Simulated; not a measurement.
Single-point calculation, with input and output: InH$_{3}$Cl (charge −1)

System: InH$_{3}$Cl, charge −1.
Method: SVWN5/STO-3G, RKS.

A bond length was changed on purpose from its optimised value.

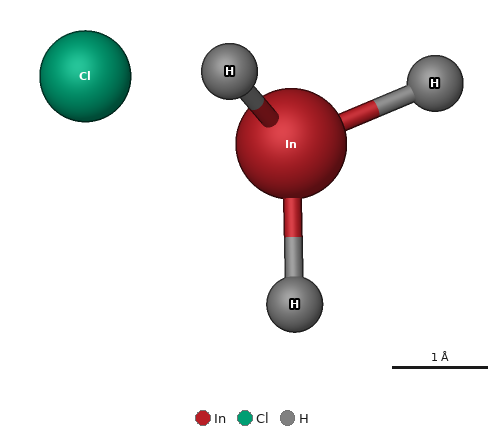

Figure 1. The structure as given in the input (ball-and-stick view, seen at a tilt). Sticks mark near contacts.

### Input file
```yaml
crystal:
  periodic: [false, false, false]
  atoms:
    - symbol: In
      position_ang: [-0.009625, 0.011105, -1.345347]
    - symbol: Cl
      position_ang: [0.012800, -0.020350, 2.163640]
    - symbol: H
      position_ang: [1.613315, 0.023865, -1.840577]
    - symbol: H
      position_ang: [-0.825565, 1.421475, -1.815587]
    - symbol: H
      position_ang: [-0.820825, -1.394155, -1.840707]
basis:
  gaussian:
    orbitals: STO-3G
total_charge: -1
hamiltonian:
  xc: {name: SVWN5}
accuracy: high
```

Launch command:
```bash
dft run run.yaml --threads 1 --pin off --max-ram 2610MiB --events-out events.jsonl --progress --plain --runs-dir runs
```

### Output
```
Functional definition: SVWN5
  name "SVWN5"
  exchange = slater_x
  correlation = vwn5_c
694 factors; integrals over basis functions are off by at most 5.5e-9 eV
mean field evaluation 1: about -166925.6687 eV, gradient 3.5e1 eV
mean field evaluation 2: about -166910.1380 eV, gradient 4.2e1 eV
mean field evaluation 4: about -166930.3855 eV, gradient 5.4e0 eV
mean field evaluation 8: about -166930.6522 eV, gradient 7.6e-2 eV
mean field evaluation 16: about -166930.5823 eV, gradient 2.4e-6 eV
mean field -166930.58225995 eV, -6134.5857484407 hartree, gradient 3.3e-8 eV, S^2 0.000000; 0 other end points of the search recorded, 0 dependent functions left out
reference -166930.58226193 eV, -6134.5857485135 hartree; 35, 35 occupied and 4, 4 virtual orbitals, 694 factors
Total energy: -166930.58226193 eV, -6134.5857485135 hartree
```

### Key numbers

- outcome: converged
- total energy: −6134.585749 hartree
- basis functions: 39
- SCF solution under orbital rotations: stable
- hardware: 1 thread of Arm Neoverse V1, 24 GiB of memory available, shared host
- wall time: 1.5 s
- peak memory: 0.1 GiB
